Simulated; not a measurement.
A series of calculations on BSiH5OCl2

### Relaxation

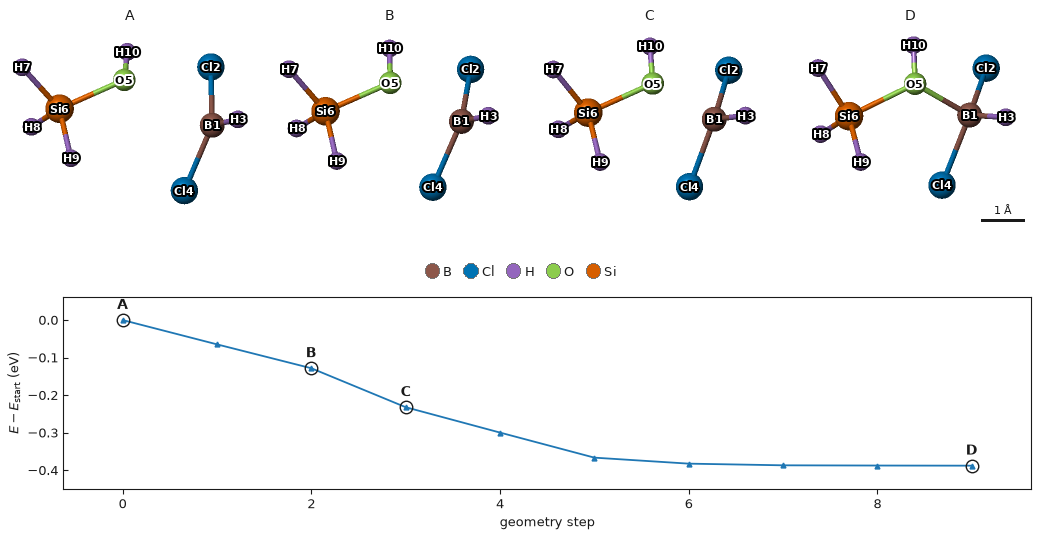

Frames of a relaxation of BSiH$_{5}$OCl$_{2}$, marked on the history of the run. A ball-and-stick model, seen at a tilt.

The run was meant to prepare an end point of a later path (reaction) calculation, from a guessed geometry; whether the relaxed structure still is that end point isn't judged here.

Level of theory: RKS r2SCAN/cc-pVDZ. (no spin polarisation; force threshold 0.03 eV/Å; at most 50 steps)

> What happens along the run?

B1 moves most after the best rigid fit: 0.63 Å. By element the largest moves are B 0.63 Å, Cl 0.59 Å, H 0.44 Å, O 0.34 Å, Si 0.32 Å. Near-neighbour distances that change, for instance: B1–O5 2.599 → 1.644 Å, Cl4–Si6 4.013 → 3.135 Å, B1–Cl4 1.750 → 1.846 Å, O5–Si6 1.700 → 1.774 Å. New bonds form, among them: B1–O5 (2.60 → 1.64 Å). Among the angles between lasting bonds that change: O5–Si6–H7 110.5° → 100.6°, H3–B1–Cl4 122.1° → 113.3°, H8–Si6–H9 110.8° → 115.2°. Among other motions, groups turn about O5–Si6 by about 35°. The energy falls by 0.388 eV in 9 geometry steps. Largest force component: 0.99 eV/Å at the start, 0.03 eV/Å at the end. From step 0 to 2: Cl4 moves most (0.31 Å), energy −0.128 eV. From step 2 to 3: B1 moves most (0.19 Å), energy −0.104 eV. From step 3 to 9: Cl4 moves most (0.19 Å), energy −0.156 eV.

```
step  E − E(0), eV  largest force component, eV/Å
   0        0.0000                         0.9881
   1       -0.0647                         0.6939
   2       -0.1283                         0.9947
   3       -0.2320                         1.3770
   4       -0.2996                         1.0881
   5       -0.3664                         0.5217
   6       -0.3823                         0.2926
   7       -0.3868                         0.0849
   8       -0.3874                         0.0601
   9       -0.3877                         0.0296
```

Limits of the set-up: the start holds two separate molecules, 2.6 Å apart at their closest, whose relative position is a soft coordinate and is computed without a dispersion correction.

### Relaxation

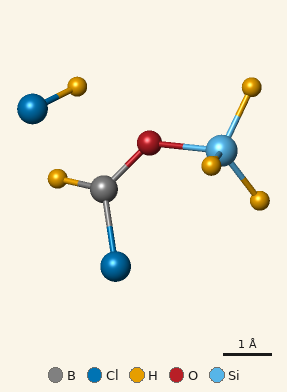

This is the input geometry for a relaxation of BSiH5OCl2. The picture is a ball-and-stick view, seen from a free direction.

The run was meant to prepare an end point of a later path (reaction) calculation, from a guessed geometry; whether the relaxed structure still is that end point isn't judged here.

Method: RKS r2SCAN/cc-pVDZ.

The input:
```yaml
crystal:
  periodic: [false, false, false]
  atoms:
    - { symbol: B, position_ang: [-0.020663, -0.295924, -0.393326] }
    - { symbol: Cl, position_ang: [-0.387844, -0.172055, 2.648049] }
    - { symbol: H, position_ang: [0.847566, 0.495438, -0.158581] }
    - { symbol: Cl, position_ang: [-1.518299, 0.262228, -1.17486] }
    - { symbol: O, position_ang: [0.166289, -1.637746, -0.130375] }
    - { symbol: Si, position_ang: [-0.900452, -2.938627, -0.511192] }
    - { symbol: H, position_ang: [-0.169224, -4.152451, -0.049335] }
    - { symbol: H, position_ang: [-2.181562, -2.773396, 0.234977] }
    - { symbol: H, position_ang: [-1.128829, -2.982261, -1.984064] }
    - { symbol: H, position_ang: [0.318218, -1.109705, 2.009908] }
basis:
  gaussian: { orbitals: cc-pVDZ }
hamiltonian:
  xc: r2scan
relax:
  f_tol: 0.03
  max_steps: 50
```

Run as
```bash
dft run input.yaml --threads 4 --pin off --max-ram 5120MiB --backend cpu --events-out ev --progress --plain --runs-dir out
```

Q: Where does the relaxation end?

A: After 23 accepted moves (27 points after the start) the energy has fallen by 16.5 kJ/mol. The largest force component goes from 0.89 to 0.021 eV/Å. The line search rejected the trial steps at points 2, 10, 17, 24 of the run, counted from 0. The forces were under the threshold at step 22 (counted from 0), but the run went on from there. Cl2 moves most after the best rigid fit: 1.81 Å. Largest moves by element: Cl 1.81 Å, H 0.99 Å, O 0.70 Å, B 0.48 Å, Si 0.21 Å. Near-neighbour distances that change, for instance: Cl2–H10 1.336 → 1.310 Å, B1–O5 1.380 → 1.354 Å, O5–Si6 1.725 → 1.739 Å.

Final geometry:

```xyz
10

B    -0.4347   -0.0750   -0.4983
Cl    1.0112   -1.2685    2.9974
H     0.0506    0.9022   -0.0004
Cl   -1.2339    0.0597   -2.0812
O    -0.3755   -1.2718    0.1324
Si   -1.0019   -2.8087   -0.3873
H    -0.6285   -3.7273    0.7220
H    -2.4797   -2.6966   -0.5389
H    -0.3388   -3.1883   -1.6662
H     0.4563   -1.2302    1.8117
```

The end point in the same view:

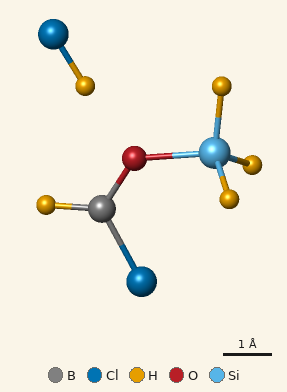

Limits of the set-up: the start holds two separate molecules, 2.2 Å apart at their closest, whose relative position is a soft coordinate and is computed without a dispersion correction.

### Path

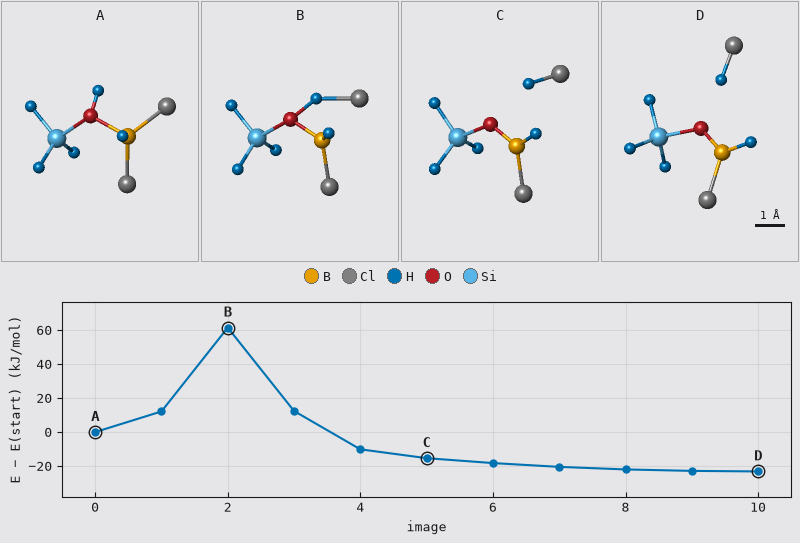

A nudged-elastic-band calculation for BSiH₅OCl₂. Images are numbered from 0 (start) to 10 (end). Frames A to D are images 0, 2, 5, 10. Style: ball-and-stick. Shown at a tilt.

Method: RKS r2SCAN/cc-pVDZ. Settings: 9 movable images; climbing image; force threshold 0.05 eV/Å; iteration limit 60; starting path through a guess of the saddle point.

**What happens along the path, and what is the barrier?**

Breaking: B–Cl (1.84 → 3.97 Å), H–O (0.98 → 1.87 Å). Forming: Cl–H (2.53 → 1.31 Å). The energy climbs by 61.5 kJ/mol to image 2 and then falls by 84.6 kJ/mol, so the end point sits at −23.2 kJ/mol. The band is converged.

Cost: 3.5 min on 4 threads of Intel(R) Xeon(R) 6975P-C (Granite Rapids) (shared host), peak memory 0.21 GiB.
